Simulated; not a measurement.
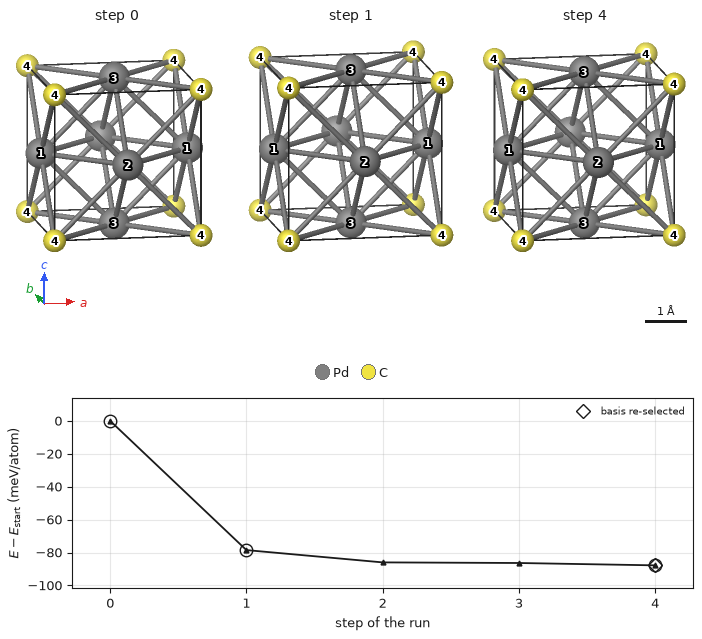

Frames of a relaxation of solid Pd₃C (built on the Cu3Au (L1_2)_221 type) (coarse preliminary run), marked on the history of the run. Style: ball-and-stick. Shown: the cell of the calculation, slightly off an axis.

Case: Cu3Au (L1_2) type (Pm-3m, No. 221).

The calculation used DFT PBE, scalar-relativistic, plane waves, PAW. Settings: plane-wave cutoff 420 eV; k-point mesh 6 × 6 × 6; occupations gaussian; smearing width 0.1 eV; no spin polarisation; cell and atoms relaxed; force threshold 0.04 eV/Å; at most 70 steps.

Q: What happens along the run?

A: No atom moves by more than 0.005 Å relative to the cell. The drawn cell changes as follows: a = b = c 3.664 → 3.793 Å (+3.5 %); the volume changes by +11.0 %. Some distances before and after: Pd1–C4 2.591 → 2.682 Å, Pd1–Pd2 2.591 → 2.682 Å. The space group stays Pm-3m (No. 221). Over 3 accepted moves (4 points after the start) the energy falls by 87.8 meV per atom. All forces vanish by symmetry, so only the cell relaxes. The pressure goes from 23.15 to 0.04 GPa. The SCF was repeated once at an unchanged geometry on a basis and grid sized afresh for the cell, which shifted the energy by 1.4 meV per atom at most. Cost: 9.3 s on 1 thread of Intel(R) Xeon(R) Platinum 8375C CPU @ 2.90GHz (Ice Lake), with other jobs on the host, peak memory 0.38 GiB. Energy changes below include the shifts from bases selected anew. From step 0 to 1: volume +14.6 %, energy −78.5 meV per atom. From step 1 to 4: volume −3.2 %, energy −9.3 meV per atom.

```tsv
step	E − E(0), meV/atom	pressure, GPa	volume, Å³/atom	note
0	0.00	23.15	12.294	
1	-78.53	-5.12	14.093	
2	-86.01	-1.07	13.729	
3	-86.38	-0.03	13.645	
4	-87.81	0.04	13.645	same geometry, new basis
```
